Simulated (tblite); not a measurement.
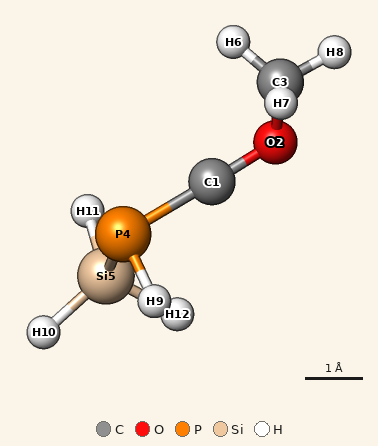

The structure as given in the input (ball-and-stick view, seen at a tilt; atoms are numbered from 1 in the order of the input).

Geometry relaxation of C2H7OPSi

- system: C2H7OPSi, multiplicity 3, SMILES CO[C]P[SiH3]
- method: GFN2-xTB geometry optimisation, gas phase (tblite 0.8.0)

**The input**
```
{"job": {"kind": "relax", "xc": "GFN2-xTB", "basis": "xTB"}, "charge": 0, "multiplicity": 3}
C     -0.471134    -0.189697     0.250982
O     -1.517621     0.360383     0.857547
C     -2.653994     0.329212    -0.006365
P      0.984072    -0.904891    -0.601962
Si     2.596802     0.195452     0.444339
H     -2.456530     0.948101    -0.896313
H     -2.937234    -0.696567    -0.291278
H     -3.497329     0.774130     0.551627
H      1.067084    -2.109130     0.126807
H      3.902252    -0.408109     0.082760
H      2.556995     1.627960     0.061933
H      2.403372     0.054609     1.928493
```

The first line tells a small driver script what to run in tblite; the rest is the geometry in Å.

Command:
```bash
OMP_NUM_THREADS=1 python <driver script> task.json out
```

**Output**
```
step      E/eV     max force
  0    -434.84535    3.892
  1    -435.18637    2.293
  2    -435.34362    2.891
  3    -435.40064    0.849
  4    -435.42160    0.885
  5    -435.54728    0.873
  6    -435.58230    0.983
  7    -435.62651    0.672
  8    -435.66506    0.609
  9    -435.68436    0.582
 10    -435.71855    0.495
 11    -435.73639    0.466
 12    -435.75214    0.390
 13    -435.76299    0.381
 14    -435.77234    0.288
 15    -435.77769    0.198
 16    -435.77990    0.145
 17    -435.78228    0.149
 18    -435.78494    0.143
 19    -435.78764    0.156
 20    -435.78968    0.164
 21    -435.79130    0.153
 22    -435.79316    0.145
 23    -435.79559    0.144
 24    -435.79833    0.152
 25    -435.80064    0.136
 26    -435.80235    0.142
 27    -435.80391    0.144
 28    -435.80561    0.132
 29    -435.80762    0.151
 30    -435.80969    0.120
 31    -435.81149    0.120
 32    -435.81306    0.106
 33    -435.81493    0.143
 34    -435.81757    0.171
 35    -435.82074    0.154
 36    -435.82389    0.165
 37    -435.82666    0.158
 38    -435.82910    0.138
 39    -435.83178    0.169
 40    -435.83421    0.146
 41    -435.83509    0.124
 42    -435.83613    0.088
 43    -435.83664    0.068
 44    -435.83746    0.057
 45    -435.83805    0.067
 46    -435.83867    0.070
 47    -435.83903    0.050
 48    -435.83924    0.028
 49    -435.83937    0.026
 50    -435.83947    0.025
 51    -435.83955    0.021
 52    -435.83966    0.028
 53    -435.83981    0.031
 54    -435.83999    0.038
 55    -435.84014    0.033
 56    -435.84024    0.024
 57    -435.84032    0.024
 58    -435.84041    0.029
 59    -435.84052    0.031
 60    -435.84066    0.029
 61    -435.84081    0.038
 62    -435.84098    0.038
 63    -435.84116    0.040
 64    -435.84137    0.039
 65    -435.84159    0.032
 66    -435.84181    0.039
 67    -435.84200    0.033
 68    -435.84215    0.030
 69    -435.84228    0.031
 70    -435.84246    0.035
 71    -435.84273    0.051
 72    -435.84309    0.057
 73    -435.84345    0.061
 74    -435.84370    0.044
 75    -435.84386    0.053
 76    -435.84404    0.046
 77    -435.84423    0.044
 78    -435.84455    0.036
 79    -435.84468    0.035
 80    -435.84489    0.029
 81    -435.84499    0.025
 82    -435.84506    0.024
 83    -435.84511    0.022
 84    -435.84514    0.017
 85    -435.84518    0.018
 86    -435.84522    0.025
 87    -435.84527    0.025
 88    -435.84532    0.021
 89    -435.84538    0.020
 90    -435.84544    0.020
 91    -435.84550    0.024
 92    -435.84556    0.026
 93    -435.84563    0.025
 94    -435.84572    0.027
 95    -435.84581    0.025
 96    -435.84588    0.027
 97    -435.84592    0.021
 98    -435.84597    0.016
 99    -435.84600    0.017
100    -435.84603    0.015
101    -435.84604    0.010
102    -435.84605    0.008
```

**Trajectory as extended XYZ (Å, eV, eV/Å), 18 of the 27 frames kept, from step=0 to step=102**
```
12
Properties=species:S:1:pos:R:3:forces:R:3 step=0 energy=-434.84535
C    -0.4711   -0.1897    0.2510    2.9260  -1.4920  -0.3750
O    -1.5176    0.3604    0.8575    0.3130  -0.4950  -1.3830
C    -2.6540    0.3292   -0.0064   -0.8430   0.5760   0.3320
P     0.9841   -0.9049   -0.6020   -3.4810   1.4390   0.9800
Si    2.5968    0.1955    0.4443    0.6050   0.2810   0.8890
H    -2.4565    0.9481   -0.8963   -0.0880  -0.2940   0.1120
H    -2.9372   -0.6966   -0.2913    0.2850   0.2520   0.0120
H    -3.4973    0.7741    0.5516    0.3100  -0.1190  -0.1410
H     1.0671   -2.1091    0.1268    0.1340  -0.0030   0.0820
H     3.9023   -0.4081    0.0828   -0.2540   0.1470   0.0450
H     2.5570    1.6280    0.0619   -0.0410  -0.4150   0.0420
H     2.4034    0.0546    1.9285    0.1350   0.1220  -0.5950
12
Properties=species:S:1:pos:R:3:forces:R:3 step=8 energy=-435.66506
C    -0.3744   -0.3275    0.5673   -0.5590  -0.2400   0.0320
O    -1.4640    0.3749    0.7293    0.0670   0.2810  -0.0820
C    -2.6643    0.3319   -0.0637    0.4940  -0.2170  -0.1400
P     0.8126   -0.8090   -0.5588    0.0040   0.2400   0.1810
Si    2.5949    0.1751    0.4550    0.2090   0.1690  -0.0110
H    -2.5342    0.9350   -0.9760    0.0230  -0.1690   0.2000
H    -2.9452   -0.6950   -0.3392    0.1460   0.1910   0.0870
H    -3.4053    0.7771    0.5876   -0.2700   0.0490  -0.0440
H     1.0881   -2.0374    0.0619    0.0350  -0.1980  -0.1210
H     3.8887   -0.4091    0.0714   -0.1520  -0.0190  -0.0200
H     2.5505    1.5869    0.0649   -0.0130  -0.0480  -0.0260
H     2.4293    0.0786    1.9089    0.0150  -0.0390  -0.0540
12
Properties=species:S:1:pos:R:3:forces:R:3 step=12 energy=-435.75214
C    -0.4587   -0.4203    0.6331   -0.0240  -0.0690  -0.0060
O    -1.4349    0.4470    0.7159   -0.0450  -0.1560  -0.0400
C    -2.6265    0.3302   -0.0608   -0.3000   0.2110   0.0420
P     0.7923   -0.7622   -0.4955   -0.0550  -0.2010  -0.0010
Si    2.6139    0.1957    0.4586   -0.1120   0.0050   0.0770
H    -2.5351    0.9118   -0.9771    0.1630   0.0900  -0.1460
H    -2.9132   -0.6873   -0.3356    0.3280  -0.1140   0.1780
H    -3.4135    0.7674    0.5539   -0.0690   0.0090  -0.0060
H     1.0943   -2.0439    0.0053   -0.0450   0.1160  -0.1050
H     3.8696   -0.4223    0.0575    0.0510  -0.0820  -0.1030
H     2.5487    1.5899    0.0541    0.0410   0.1740  -0.0620
H     2.4400    0.0753    1.8991    0.0670   0.0180   0.1720
12
Properties=species:S:1:pos:R:3:forces:R:3 step=20 energy=-435.78968
C    -0.5003   -0.4651    0.6361    0.0040   0.0650   0.0430
O    -1.4425    0.4426    0.7391   -0.0040  -0.0150  -0.0490
C    -2.6210    0.3464   -0.0650   -0.0270  -0.0220   0.0330
P     0.7674   -0.7588   -0.4887    0.0110  -0.0570   0.0450
Si    2.5897    0.2080    0.4785   -0.0110   0.0070   0.0070
H    -2.5046    0.9151   -0.9944    0.1260  -0.0820   0.0640
H    -2.8318   -0.7002   -0.2952   -0.0390   0.0280  -0.0710
H    -3.4342    0.7746    0.5206   -0.0070  -0.0010  -0.0040
H     1.0819   -2.0466   -0.0294   -0.0390   0.0660  -0.0560
H     3.8226   -0.4335    0.0262   -0.0220  -0.0520  -0.0480
H     2.5670    1.6040    0.0485   -0.0150   0.0310   0.0110
H     2.4825    0.0949    1.9323    0.0240   0.0330   0.0250
12
Properties=species:S:1:pos:R:3:forces:R:3 step=24 energy=-435.79833
C    -0.5056   -0.4677    0.6653    0.0600  -0.0310   0.0070
O    -1.4472    0.4390    0.7545   -0.0440   0.0310   0.1250
C    -2.6093    0.3381   -0.0628   -0.0390   0.0160  -0.0520
P     0.7498   -0.7489   -0.4768   -0.0030   0.1510  -0.0200
Si    2.5696    0.2116    0.4892    0.0830   0.0170   0.0080
H    -2.4591    0.8923   -0.9904    0.0810   0.0600  -0.0840
H    -2.8200   -0.7024   -0.3083   -0.0590  -0.0840   0.0130
H    -3.4326    0.7781    0.4968   -0.0340  -0.0100   0.0170
H     1.0647   -2.0380   -0.0599    0.0120  -0.1210   0.0410
H     3.7744   -0.4515   -0.0055    0.0030  -0.0540  -0.0240
H     2.5723    1.6073    0.0559   -0.0460   0.0250   0.0050
H     2.5197    0.1236    1.9506   -0.0140   0.0010  -0.0360
12
Properties=species:S:1:pos:R:3:forces:R:3 step=32 energy=-435.81306
C    -0.5100   -0.4613    0.7300   -0.0050  -0.0370   0.0080
O    -1.4966    0.3964    0.8353   -0.0250   0.0240   0.0590
C    -2.5887    0.3254   -0.0761   -0.0570  -0.0150   0.0260
P     0.7279   -0.6984   -0.4337   -0.0460   0.0740  -0.0390
Si    2.5831    0.2268    0.4935   -0.0310  -0.0330  -0.0260
H    -2.3486    0.8672   -0.9961    0.0520  -0.0320   0.0240
H    -2.8227   -0.7126   -0.3162    0.0160  -0.0640  -0.0690
H    -3.4395    0.7836    0.4225   -0.0480   0.0930  -0.0100
H     1.0315   -2.0226   -0.1065    0.0340  -0.0040   0.0510
H     3.7095   -0.5146   -0.0715    0.0500   0.0570   0.0300
H     2.5554    1.6269    0.0709    0.0400  -0.0180  -0.0280
H     2.5755    0.1649    1.9564    0.0200  -0.0460  -0.0260
12
Properties=species:S:1:pos:R:3:forces:R:3 step=36 energy=-435.82389
C    -0.5232   -0.4590    0.7850   -0.0960   0.0170   0.0250
O    -1.5519    0.3469    0.9066   -0.0990   0.0100  -0.0220
C    -2.5891    0.3099   -0.0735    0.0140   0.0340  -0.0350
P     0.6961   -0.6511   -0.4019   -0.0530  -0.0300  -0.0770
Si    2.5921    0.2238    0.4729    0.0260   0.0790   0.0390
H    -2.2671    0.8349   -0.9784    0.1050  -0.0020   0.0000
H    -2.8259   -0.7244   -0.3421   -0.0720   0.0630   0.0680
H    -3.4557    0.8228    0.3496    0.0920  -0.1360   0.0160
H     1.0235   -1.9813   -0.1163    0.0050  -0.0110   0.0180
H     3.7108   -0.5328   -0.0961   -0.0210   0.0970   0.0200
H     2.5565    1.6318    0.0667    0.0820  -0.0690  -0.0320
H     2.6106    0.1598    1.9361    0.0190  -0.0510  -0.0210
12
Properties=species:S:1:pos:R:3:forces:R:3 step=44 energy=-435.83746
C    -0.5562   -0.4615    0.8464   -0.0190   0.0000   0.0170
O    -1.6218    0.2962    0.9721   -0.0090  -0.0260  -0.0170
C    -2.5768    0.2976   -0.0823    0.0130   0.0060   0.0010
P     0.6453   -0.6067   -0.3649    0.0140  -0.0280  -0.0090
Si    2.5862    0.2328    0.4624    0.0390   0.0340   0.0250
H    -2.1486    0.7969   -0.9588   -0.0120  -0.0170   0.0100
H    -2.8484   -0.7259   -0.3559   -0.0100   0.0050  -0.0050
H    -3.4523    0.8369    0.2763    0.0320   0.0130   0.0000
H     1.0035   -1.9403   -0.1277   -0.0320  -0.0170   0.0070
H     3.6950   -0.5200   -0.1270   -0.0280   0.0340  -0.0200
H     2.5937    1.6343    0.0466    0.0340   0.0080  -0.0090
H     2.6572    0.1413    1.9214   -0.0220  -0.0130   0.0010
12
Properties=species:S:1:pos:R:3:forces:R:3 step=48 energy=-435.83924
C    -0.5608   -0.4655    0.8602    0.0050  -0.0180  -0.0090
O    -1.6356    0.2789    0.9825   -0.0040   0.0060   0.0130
C    -2.5734    0.2931   -0.0852   -0.0080   0.0090   0.0130
P     0.6407   -0.6012   -0.3525   -0.0150  -0.0120  -0.0030
Si    2.5870    0.2428    0.4649    0.0030  -0.0070  -0.0050
H    -2.1263    0.7867   -0.9550   -0.0070  -0.0230  -0.0040
H    -2.8582   -0.7265   -0.3612   -0.0020   0.0160  -0.0100
H    -3.4439    0.8468    0.2629    0.0130   0.0090  -0.0070
H     0.9880   -1.9396   -0.1266    0.0140  -0.0020   0.0080
H     3.6855   -0.5069   -0.1413    0.0130  -0.0070  -0.0240
H     2.6144    1.6404    0.0382    0.0000   0.0160   0.0190
H     2.6594    0.1325    1.9216   -0.0120   0.0140   0.0100
12
Properties=species:S:1:pos:R:3:forces:R:3 step=56 energy=-435.84024
C    -0.5654   -0.4772    0.8589    0.0170  -0.0170  -0.0020
O    -1.6382    0.2692    0.9841    0.0030   0.0080  -0.0020
C    -2.5736    0.2947   -0.0852   -0.0120   0.0060   0.0080
P     0.6391   -0.6086   -0.3509    0.0050  -0.0160  -0.0030
Si    2.5884    0.2431    0.4596    0.0030   0.0080   0.0060
H    -2.1194    0.7762   -0.9582    0.0010  -0.0030   0.0090
H    -2.8735   -0.7206   -0.3604   -0.0100   0.0000   0.0050
H    -3.4349    0.8626    0.2623    0.0060   0.0100  -0.0190
H     0.9955   -1.9431   -0.1141    0.0070   0.0060  -0.0030
H     3.6892   -0.4979   -0.1575   -0.0170   0.0020   0.0110
H     2.6227    1.6467    0.0522   -0.0160   0.0070  -0.0040
H     2.6468    0.1360    1.9177    0.0120  -0.0100  -0.0050
12
Properties=species:S:1:pos:R:3:forces:R:3 step=60 energy=-435.84066
C    -0.5677   -0.4884    0.8572   -0.0180   0.0150   0.0010
O    -1.6348    0.2677    0.9836    0.0000  -0.0170  -0.0030
C    -2.5727    0.2961   -0.0844    0.0140  -0.0040  -0.0070
P     0.6399   -0.6146   -0.3504   -0.0020   0.0190  -0.0070
Si    2.5854    0.2465    0.4603   -0.0180   0.0070  -0.0020
H    -2.1132    0.7712   -0.9580   -0.0030  -0.0110  -0.0080
H    -2.8802   -0.7183   -0.3550   -0.0050   0.0120   0.0030
H    -3.4310    0.8728    0.2557    0.0150   0.0080   0.0120
H     1.0016   -1.9453   -0.1126    0.0110  -0.0200   0.0040
H     3.6794   -0.4952   -0.1634    0.0160  -0.0100  -0.0010
H     2.6203    1.6512    0.0589   -0.0210   0.0140  -0.0130
H     2.6496    0.1378    1.9168    0.0120  -0.0160   0.0210
12
Properties=species:S:1:pos:R:3:forces:R:3 step=68 energy=-435.84215
C    -0.5731   -0.5182    0.8501    0.0000  -0.0050  -0.0010
O    -1.6319    0.2475    0.9803   -0.0020   0.0010  -0.0100
C    -2.5693    0.3014   -0.0869   -0.0110   0.0080  -0.0010
P     0.6434   -0.6335   -0.3491    0.0190   0.0170  -0.0060
Si    2.5764    0.2595    0.4599   -0.0080  -0.0170   0.0030
H    -2.0948    0.7404   -0.9720    0.0020  -0.0090   0.0230
H    -2.9265   -0.7011   -0.3405   -0.0010   0.0070   0.0130
H    -3.3964    0.9230    0.2526    0.0090  -0.0030  -0.0190
H     1.0319   -1.9539   -0.0958   -0.0200  -0.0110  -0.0030
H     3.6695   -0.4746   -0.1751    0.0240   0.0140  -0.0130
H     2.5900    1.6692    0.0712   -0.0160  -0.0140   0.0020
H     2.6577    0.1219    1.9138    0.0020   0.0130   0.0110
12
Properties=species:S:1:pos:R:3:forces:R:3 step=72 energy=-435.84309
C    -0.5815   -0.5421    0.8504   -0.0130   0.0220   0.0140
O    -1.6370    0.2283    0.9862    0.0160  -0.0100  -0.0120
C    -2.5654    0.3044   -0.0879    0.0350  -0.0310  -0.0040
P     0.6459   -0.6370   -0.3399   -0.0420  -0.0320  -0.0210
Si    2.5720    0.2619    0.4634    0.0290   0.0050   0.0040
H    -2.0640    0.7048   -0.9752    0.0000   0.0290  -0.0070
H    -2.9594   -0.6868   -0.3296   -0.0220  -0.0070   0.0230
H    -3.3682    0.9645    0.2340   -0.0030   0.0070  -0.0090
H     1.0375   -1.9574   -0.0934   -0.0190  -0.0040  -0.0130
H     3.6638   -0.4529   -0.1966    0.0180   0.0180   0.0040
H     2.5600    1.6732    0.0819   -0.0070   0.0000   0.0040
H     2.6731    0.1206    1.9152    0.0080   0.0040   0.0180
12
Properties=species:S:1:pos:R:3:forces:R:3 step=80 energy=-435.84489
C    -0.5810   -0.5656    0.8343   -0.0130   0.0260   0.0000
O    -1.6199    0.2261    0.9740   -0.0020  -0.0130  -0.0170
C    -2.5625    0.3116   -0.0882    0.0170  -0.0060  -0.0020
P     0.6546   -0.6650   -0.3483   -0.0050  -0.0090   0.0100
Si    2.5692    0.2579    0.4707    0.0030   0.0080  -0.0130
H    -2.0638    0.6779   -0.9920    0.0040  -0.0120   0.0010
H    -3.0010   -0.6690   -0.2980    0.0120   0.0210   0.0150
H    -3.3343    1.0099    0.2304   -0.0010  -0.0060   0.0040
H     1.0365   -1.9858   -0.0961    0.0010  -0.0080  -0.0070
H     3.6902   -0.4034   -0.1980   -0.0110   0.0060   0.0100
H     2.5043    1.6704    0.0970    0.0010   0.0010   0.0110
H     2.6846    0.1164    1.9228   -0.0060  -0.0070  -0.0120
12
Properties=species:S:1:pos:R:3:forces:R:3 step=84 energy=-435.84514
C    -0.5836   -0.5761    0.8325    0.0100   0.0020   0.0020
O    -1.6189    0.2195    0.9723    0.0000   0.0080   0.0090
C    -2.5600    0.3144   -0.0893   -0.0020   0.0020   0.0000
P     0.6556   -0.6751   -0.3461    0.0010   0.0040  -0.0070
Si    2.5664    0.2618    0.4692   -0.0130  -0.0060  -0.0010
H    -2.0552    0.6613   -0.9972   -0.0050  -0.0030   0.0010
H    -3.0194   -0.6580   -0.2875    0.0070  -0.0110  -0.0010
H    -3.3190    1.0289    0.2254    0.0150   0.0020  -0.0070
H     1.0421   -1.9948   -0.0937   -0.0050   0.0040   0.0030
H     3.6912   -0.3876   -0.2028   -0.0020   0.0000  -0.0030
H     2.4909    1.6763    0.1060   -0.0030   0.0020   0.0060
H     2.6864    0.1110    1.9198   -0.0060  -0.0040  -0.0040
12
Properties=species:S:1:pos:R:3:forces:R:3 step=92 energy=-435.84556
C    -0.5805   -0.5802    0.8389    0.0000   0.0030  -0.0150
O    -1.6146    0.2179    0.9752   -0.0060   0.0090   0.0140
C    -2.5508    0.3137   -0.0898   -0.0080   0.0140   0.0000
P     0.6506   -0.6814   -0.3482    0.0140  -0.0190   0.0110
Si    2.5558    0.2633    0.4671    0.0070   0.0010   0.0080
H    -2.0371    0.6317   -1.0033    0.0040  -0.0020  -0.0010
H    -3.0326   -0.6512   -0.2719    0.0050  -0.0050   0.0100
H    -3.2914    1.0535    0.2100    0.0000  -0.0090  -0.0090
H     1.0387   -2.0014   -0.0951   -0.0010   0.0190  -0.0040
H     3.6849   -0.3678   -0.2143    0.0020  -0.0010  -0.0100
H     2.4669    1.6821    0.1247   -0.0060   0.0020  -0.0040
H     2.6868    0.1012    1.9154   -0.0120  -0.0120   0.0000
12
Properties=species:S:1:pos:R:3:forces:R:3 step=96 energy=-435.84588
C    -0.5744   -0.5704    0.8384   -0.0080   0.0010   0.0080
O    -1.6075    0.2297    0.9745    0.0010  -0.0060  -0.0010
C    -2.5471    0.3136   -0.0889    0.0140   0.0020   0.0010
P     0.6513   -0.6837   -0.3529    0.0010   0.0260  -0.0080
Si    2.5544    0.2625    0.4647   -0.0120  -0.0090   0.0010
H    -2.0335    0.6226   -1.0057   -0.0120  -0.0010  -0.0050
H    -3.0269   -0.6546   -0.2597    0.0050   0.0050   0.0070
H    -3.2878    1.0548    0.2049   -0.0110   0.0020  -0.0070
H     1.0332   -2.0024   -0.0958    0.0130  -0.0180   0.0070
H     3.6882   -0.3607   -0.2158    0.0030   0.0050  -0.0100
H     2.4537    1.6830    0.1330    0.0040   0.0010  -0.0060
H     2.6731    0.0869    1.9118    0.0010  -0.0080   0.0130
12
Properties=species:S:1:pos:R:3:forces:R:3 step=102 energy=-435.84605
C    -0.5728   -0.5706    0.8364    0.0060   0.0030   0.0000
O    -1.6009    0.2358    0.9713   -0.0040   0.0050   0.0030
C    -2.5446    0.3153   -0.0885   -0.0030   0.0030   0.0000
P     0.6523   -0.6872   -0.3562    0.0030  -0.0030   0.0030
Si    2.5509    0.2618    0.4655    0.0060  -0.0040   0.0030
H    -2.0356    0.6158   -1.0106   -0.0050  -0.0010  -0.0010
H    -3.0269   -0.6531   -0.2486   -0.0050  -0.0040  -0.0020
H    -3.2836    1.0600    0.2020    0.0000  -0.0010  -0.0030
H     1.0368   -2.0052   -0.0934    0.0010   0.0020  -0.0010
H     3.6890   -0.3502   -0.2196   -0.0050   0.0040   0.0000
H     2.4464    1.6833    0.1379    0.0020  -0.0030   0.0040
H     2.6659    0.0759    1.9123    0.0050  -0.0010  -0.0050
```

**Results in brief**

- outcome: converged
- total energy: −435.8460 eV
- hardware: 1 CPU thread, shared host
- wall time: 8.8 s
- peak memory: 0.18 GiB

Hardware: one thread of Intel Xeon at 2.5 GHz. The machine was shared with other jobs.
